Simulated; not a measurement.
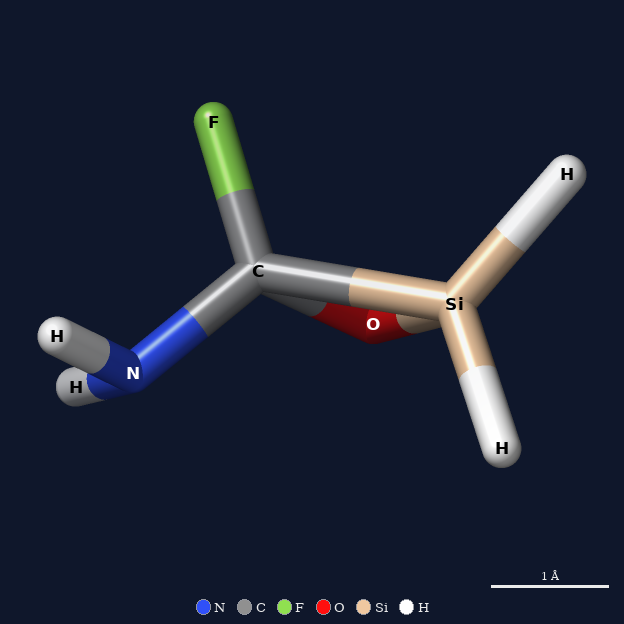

The picture shows the input geometry.

Input file:

```yaml
crystal:
  periodic: [false, false, false]
  atoms:
    - {symbol: N, position_ang: [-0.472540, 0.840242, 1.135444]}
    - {symbol: C, position_ang: [-0.127613, 0.403549, -0.146174]}
    - {symbol: F, position_ang: [-0.110352, 1.417911, -1.084020]}
    - {symbol: O, position_ang: [-0.930651, -0.662771, -0.614135]}
    - {symbol: Si, position_ang: [0.666674, -1.183724, -0.548637]}
    - {symbol: H, position_ang: [-1.419214, 1.207951, 1.149974]}
    - {symbol: H, position_ang: [0.171585, 1.542797, 1.471341]}
    - {symbol: H, position_ang: [1.324524, -1.407965, -1.852194]}
    - {symbol: H, position_ang: [0.985989, -2.204190, 0.471401]}
basis:
  gaussian: {orbitals: "6-31G*"}
hamiltonian: {xc: {name: BLYP}}
md: {timestep: 1 fs, n_steps: 30, ensemble: nvt_nose_hoover, temperature: 500, initial_velocities: maxwell_boltzmann, seed: 721}
```

Command:

```sh
dft run in.yaml --threads 2 --pin off --events-out ev --progress --plain --max-ram 4352MiB
```

What the program printed (its end):

```
mean field -15230.30478858 eV, -559.7033775091 hartree, gradient 1.1e-5 eV, S^2 0.000000; 0 other end points of the search recorded, 0 dependent functions left out
the calculation of the forces begins
reference -15230.30507347 eV, -559.7033879783 hartree; 24, 24 occupied and 63, 63 virtual orbitals, 988 factors
988 factors; their error is unknown
mean field -15230.30478858 eV, -559.7033775091 hartree, gradient 3.1e-5 eV, S^2 0.000000; 1 other end points of the search recorded, 0 dependent functions left out
the calculation of the forces begins
reference -15230.30507347 eV, -559.7033879783 hartree; 24, 24 occupied and 63, 63 virtual orbitals, 988 factors
md step    30: t =    30.00 fs  T =   365.0 K  F+E_penalty+E_count = -15230.30478858 eV  E_kin = 0.330232 eV  conserved = -15229.98200550 eV  (29 SCF iters)
Total energy: -15230.30507347 eV, -559.7033879783 hartree
Atom 0 at    -0.510746     0.935726     1.165918 Å, force    -0.223431    -1.140661     0.081553 eV/Å
Atom 1 at    -0.178206     0.400203    -0.100791 Å, force     0.679428    -0.364340    -0.890844 eV/Å
Atom 2 at    -0.115337     1.471049    -1.070141 Å, force     0.063889    -0.533741     0.044292 eV/Å
Atom 3 at    -0.927976    -0.683830    -0.605002 Å, force    -0.629856    -0.125012    -0.120512 eV/Å
Atom 4 at     0.705871    -1.254937    -0.585572 Å, force    -0.091005     0.886121     0.794644 eV/Å
Atom 5 at    -1.428010     1.391184     1.175452 Å, force    -0.460043    -0.141153    -0.280955 eV/Å
Atom 6 at     0.144252     1.678364     1.273656 Å, force     0.953723     1.042817     0.602578 eV/Å
Atom 7 at     1.456585    -1.465384    -1.841497 Å, force    -0.109084     0.205556    -0.396347 eV/Å
Atom 8 at     0.983203    -2.435671     0.291204 Å, force    -0.183622     0.170413     0.165591 eV/Å
Dipole moment:     0.237348     0.012208     0.139031 e Å
```

The run converged.

Run time: the calculation behind this (9 atoms in its input) took 52 s on 2 threads of Arm Neoverse V1. The host was shared, and the program was a development build.
